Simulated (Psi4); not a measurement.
# GeH4 (SMILES [GeH4]) at B3LYP/def2-TZVP

Aim: the vertical ionisation energy of GeH4 at B3LYP/def2-TZVP, from 2 runs. 

Program for the calculation: Psi4 1.11.

2 further runs of the same task are left out: 2 set aside as unsound or not needed.

**1. The molecule**

The species is GeH4 (5 atoms), meant as a singlet with charge 0. As SMILES, `[GeH4]`. The shape is that of a PBE0-D4/def2-TZVP optimisation.

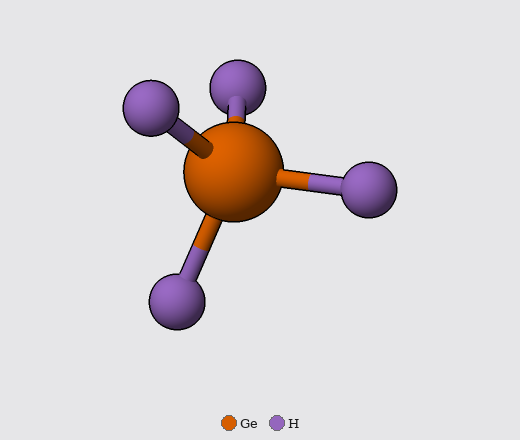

The structure, seen from a chosen angle (germanium orange, hydrogen purple).

**2. Energy and gradient at B3LYP/def2-TZVP**

The input, job.inp:

```
memory 1600 mb

molecule {
  0 1
  Ge
  H 1 1.534034
  H 1 1.534065 2 109.4623
  H 1 1.534104 2 109.46631 3 -119.97844
  H 1 1.534155 2 109.48738 3 120.00406
  units angstrom
  symmetry c1
  no_reorient
  no_com
}

set {
  basis                def2-TZVP
  puream               true
  e_convergence        1e-09
  d_convergence        1e-08
  scf_type             pk
  dft_radial_points    99
  dft_spherical_points 590
}

energy_value, wavefunction = gradient("b3lyp", return_wfn=True)
oeprop(wavefunction, "LOWDIN_CHARGES", "QUADRUPOLE", "DIPOLE", title="B3LYP")
```

Started as:

```sh
$ psi4 -i job.inp -o job.out -n 1
```

job.out:

```text
[...]
  Running in c1 symmetry.
[...]
  Nuclear repulsion =   45.420429690593423
[...]
  Multiplicity = 1
[...]
  Nalpha       = 18
  Nbeta        = 18
[...]
    Number of basis functions: 72
[...]
   @RKS iter   1: -2077.65084670932811   -1.43032e+00   4.43461e-02 DIIS/ADIIS
[...]
   @RKS iter   9: -2079.44174414878034   -6.82121e-12   3.07779e-09 DIIS
[...]
    Orbital Energies [Eh]
    ---------------------
    Doubly Occupied:
       1A   -398.734053     2A    -49.778017     3A    -44.298439
       4A    -44.298439     5A    -44.298438     6A     -6.212739
       7A     -4.384136     8A     -4.384136     9A     -4.384135
      10A     -1.207959    11A     -1.207958    12A     -1.207957
      13A     -1.205213    14A     -1.205213    15A     -0.566341
      16A     -0.347483    17A     -0.347458    18A     -0.347447
[...]
  @RKS Final Energy: -2079.44174414878034
   => Energetics <=
    Nuclear Repulsion Energy =             45.4204296905934228
    One-Electron Energy =               -2987.3554646719799166
    Two-Electron Energy =                 927.2903819218307717
    DFT Exchange-Correlation Energy =     -64.7970910892247076
    Empirical Dispersion Energy =           0.0000000000000000
    VV10 Nonlocal Energy =                  0.0000000000000000
    Total Energy =                      -2079.4417441487803444
[...]
  -Total Gradient:
     Atom            X                  Y                   Z
    ------   -----------------  -----------------  -----------------
       1        0.000005313488    -0.000000328339     0.000025225131
       2       -0.000011559090     0.000009707359    -0.000659717880
       3       -0.000006541678    -0.000615455750     0.000220498648
       4        0.000514919204     0.000310270738     0.000215300429
       5       -0.000502037368     0.000295692883     0.000198782850
[...]
 Multipole Moments:
 ------------------------------------------------------------------------------------
     Multipole            Electronic (a.u.)      Nuclear  (a.u.)        Total (a.u.)
 ------------------------------------------------------------------------------------
 L = 1.  Multiply by 2.5417464519 to convert [e a0] to [Debye]
 Dipole X            :          0.0005989           -0.0004491            0.0001498
 Dipole Y            :         -0.0006041            0.0004563           -0.0001478
 Dipole Z            :          0.0001994           -0.0001341            0.0000652
 Magnitude           :                                                    0.0002203
 L = 2.  Multiply by 1.3450342976 to convert [e a0^2] to [Debye ang]
 Quadrupole XX       :        -26.7953023           11.2074527          -15.5878496
 Quadrupole XY       :          0.0009080           -0.0010448           -0.0001368
[...]
```

It took 11 s on 1 thread of Intel Xeon Platinum 8375C at 2.90GHz (Ice Lake), shared host; peak memory 0.84 GiB.

**3. The doublet cation, same level**

The input, calc.py:

```python
import psi4

psi4.set_memory(1600000000)
psi4.set_num_threads(1)
psi4.set_output_file('geh4.out', False)

molecule = psi4.geometry("""
1 2
Ge
H 1 1.534034
H 1 1.534065 2 109.4623
H 1 1.534104 2 109.46631 3 -119.97844
H 1 1.534155 2 109.48738 3 120.00406
symmetry c1
""")

options = {'basis': 'def2-TZVP', 'reference': 'uks', 'puream': True, 'e_convergence': 1e-09, 'd_convergence': 1e-08, 'scf_type': 'pk', 'dft_radial_points': 99, 'dft_spherical_points': 590, 'maxiter': 100}
psi4.set_options(options)

e_tot = psi4.gradient("b3lyp")
print('gradient / Eh bohr^-1')
print(e_tot.np.round(6))
```

Started as:

```sh
$ python calc.py
```

geh4.out:

```text
[...]
  Running in c1 symmetry.
[...]
  Nuclear repulsion =   45.420429690593423
[...]
  Multiplicity = 2
[...]
  Nalpha       = 18
  Nbeta        = 17
[...]
    Number of basis functions: 72
[...]
   @UKS iter   1: -2077.45150635909795   -1.23098e+00   4.26757e-02 ADIIS/DIIS
[...]
   @UKS iter  21: -2078.99306745623380   -1.81899e-12   2.34306e-09 DIIS
[...]
   @S^2 Observed:                7.593039513E-01
[...]
    Orbital Energies [Eh]
    ---------------------
    Alpha Occupied:
       1A   -399.041012     2A    -50.084271     3A    -44.606541
       4A    -44.604065     5A    -44.604065     6A     -6.518707
       7A     -4.695106     8A     -4.687598     9A     -4.687598
      10A     -1.516149    11A     -1.516148    12A     -1.514873
      13A     -1.510132    14A     -1.506682    15A     -0.867495
      16A     -0.650918    17A     -0.641064    18A     -0.641048
    Alpha Virtual:
      19A     -0.213373    20A     -0.207616    21A     -0.205931
      22A     -0.205912    23A     -0.082766    24A     -0.071921
      25A     -0.021902    26A     -0.018731    27A     -0.018717
[...]
  @UKS Final Energy: -2078.99306745623380
   => Energetics <=
    Nuclear Repulsion Energy =             45.4204296905934228
    One-Electron Energy =               -2976.4550106435135604
    Two-Electron Energy =                 916.5847279396600698
    DFT Exchange-Correlation Energy =     -64.5432144429735501
    Empirical Dispersion Energy =           0.0000000000000000
    VV10 Nonlocal Energy =                  0.0000000000000000
    Total Energy =                      -2078.9930674562338027
[...]
 Multipole Moments:
 ------------------------------------------------------------------------------------
     Multipole            Electronic (a.u.)      Nuclear  (a.u.)        Total (a.u.)
 ------------------------------------------------------------------------------------
 L = 1.  Multiply by 2.5417464519 to convert [e a0] to [Debye]
 Dipole X            :         -0.0002654           -0.0004491           -0.0007145
 Dipole Y            :         -0.0001140            0.0004563            0.0003423
 Dipole Z            :         -0.0005185           -0.0001341           -0.0006526
 Magnitude           :                                                    0.0010264
[...]
  -Total Gradient:
     Atom            X                  Y                   Z
    ------   -----------------  -----------------  -----------------
       1       -0.000124061606     0.000075244990    -0.000074761455
       2        0.000016118379     0.018569704460    -0.015448268072
       3        0.000020681554    -0.008434766161     0.022699252199
       4        0.023379874549    -0.005095621905    -0.003580361794
       5       -0.023292433928    -0.005114696490    -0.003595774768
[...]
```

Standard output:

```text
gradient / Eh bohr^-1
[[-1.2400e-04  7.5000e-05 -7.5000e-05]
 [ 1.6000e-05  1.8570e-02 -1.5448e-02]
 [ 2.1000e-05 -8.4350e-03  2.2699e-02]
 [ 2.3380e-02 -5.0960e-03 -3.5800e-03]
 [-2.3292e-02 -5.1150e-03 -3.5960e-03]]
```

Wall time 26 s (1 thread of Intel Xeon Platinum 8375C at 2.90GHz (Ice Lake), shared host); peak memory 0.84 GiB.

**4. Summary of results**

At B3LYP/def2-TZVP:

| quantity | value |
| --- | --- |
| singlet GeH4: total energy | -2079.44174 Eh |
| singlet GeH4: dipole moment | 0.00 D |
| singlet GeH4: HOMO energy | -9.45 eV |
| singlet GeH4: LUMO energy | 0.70 eV |
| singlet GeH4: HOMO–LUMO gap | 10.16 eV |
| singlet GeH4: largest force on an atom | 0.034 eV/Å |
| doublet cation: total energy | -2078.99307 Eh |
| doublet cation: HOMO energy (highest over α and β) | -16.48 eV |
| doublet cation: LUMO energy (lowest over α and β) | -14.99 eV |
| doublet cation: ⟨S²⟩ | 0.759 |
| doublet cation: largest force on an atom | 1.245 eV/Å |
| vertical ionisation energy (to the doublet cation) | 12.209 eV |

**Reading.** Removing an electron at fixed nuclei costs 12.21 eV (1178 kJ/mol). The negative HOMO energy of the first species, 9.45 eV, lies 2.75 eV below that difference.
